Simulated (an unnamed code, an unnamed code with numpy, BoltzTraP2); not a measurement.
# LuP (invented, zincblende type): Seebeck coefficient, 300 K against p-type doping, fitted and tested on a withheld row

System: LuP (invented, zincblende type), 1 Lu and 1 P in the cell, space group F-43m. Cell as run: a = 4.261, b = 4.261, c = 4.261 Å, angles 60.0, 60.0, 60.0°, 2 atoms. From the study “Carriers in LuP (invented, zincblende type)”.

Method: DFT LDA, scalar-relativistic, plane waves, PAW (unnamed code). Settings shared by all rows: cutoff 420 eV. Semilocal functionals usually give gaps that are too small, and light masses that are too light along with them. Spin–orbit coupling is left out, which can shift and split bands of the heavier elements. The structure was built on a prototype and is not known to exist; its stability against other structures was not tested.

Boltzmann transport in rigid bands with a constant relaxation time, without phonon drag. Mean of the diagonal.

Results; the value marked ? is withheld:

```
p-type doping (cm⁻³)  Seebeck coefficient, 300 K (μV/K)
            1.000e17                              939.3
            1.000e18                              740.9
            3.000e18                              646.3
            1.000e19                              542.7
            3.000e19                              448.5
            1.000e20                                  ?
            3.000e20                              256.8
            1.000e21                              167.7
```

Choose a law, fit it, and give the withheld Seebeck coefficient, 300 K (p-type doping = 1.000e20 cm⁻³).

**Law.** For a non-degenerate semiconductor the Seebeck coefficient moves by (k/e) ln 10 = 198 μV/K for each decade of carriers, a straight line in log10 n. Only rows with |S| over 200 μV/K (a picked bound, near the onset of degeneracy) and past any maximum of |S| are used. In symbols, S = c0 + c1 log10 n, with Seebeck coefficient, 300 K in μV/K.

**Fit.** Least squares on 6 rows: the means are 18.7385 for log10 n and 595.75 for the value; the sums about the means are Sxx = 7.27229 and Sxy = -1429.56. So c1 = Sxy/Sxx = -196.576 and c0 = 595.75 − c1 × 18.7385 = 4279.28.

```
p-type doping (cm⁻³)  log10 n  computed     fit  computed − fit
            1.000e17       17     939.3  937.49            1.81
            1.000e18       18     740.9  740.91           -0.01
            3.000e18   18.477     646.3  647.15           -0.85
            1.000e19       19     542.7  544.34           -1.64
            3.000e19   19.477     448.5  450.57           -2.07
            3.000e20   20.477     256.8  253.99            2.81
```

The slope is -197 μV/K a decade, 99 % of the non-degenerate 198.

**Prediction.** At p-type doping = 1.000e20 cm⁻³, log10 n = 20, so the law predicts 347.76 μV/K. The computed value is 346.6 μV/K, 1.16 below the prediction (0.3 % of it). The row lies between fitted rows, so this is an interpolation. The miss is smaller than the rms residual of the fit, 1.77.

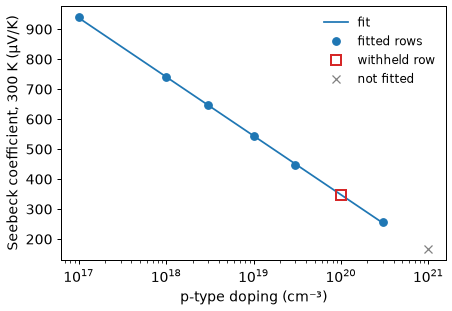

The rows, the fitted law and the withheld row.

Measured cost of this study's runs, whether or not they are used above (unnamed code, LDA, LuP, 2 atoms, cutoff 420 eV), all on 2 threads of Arm Neoverse V1, shared host:

| run | k-mesh | dense mesh | runs | wall time |
| --- | --- | --- | --- | --- |
| SCF | 4×4×4 | – | 1 | 1.6 s |
| cell relaxation | 6×6×6 | – | 1 | 11 s |
| cell relaxation | 8×8×8 | – | 2 | 4.7 to 9 s each |
| SCF, dense-mesh levels and bands, from a saved state | 8×8×8 | 20×20×20 | 1 | 15 s |
| SCF and states at listed k-points, from a saved state | 8×8×8 | – | 1 | 7.4 s |

[Launcher and loader lines and one remark on files are left out of these logs.]

[Logs are printed without paths, hosts, clocks, repeated set-up lines and the standing remarks that a program may print on its own settings, such as how far it seeks lower states.]

[Hosts, paths, dates, database ids (printed as entryN), source tags and the programs' standing remarks are cut or masked in the printed files.]
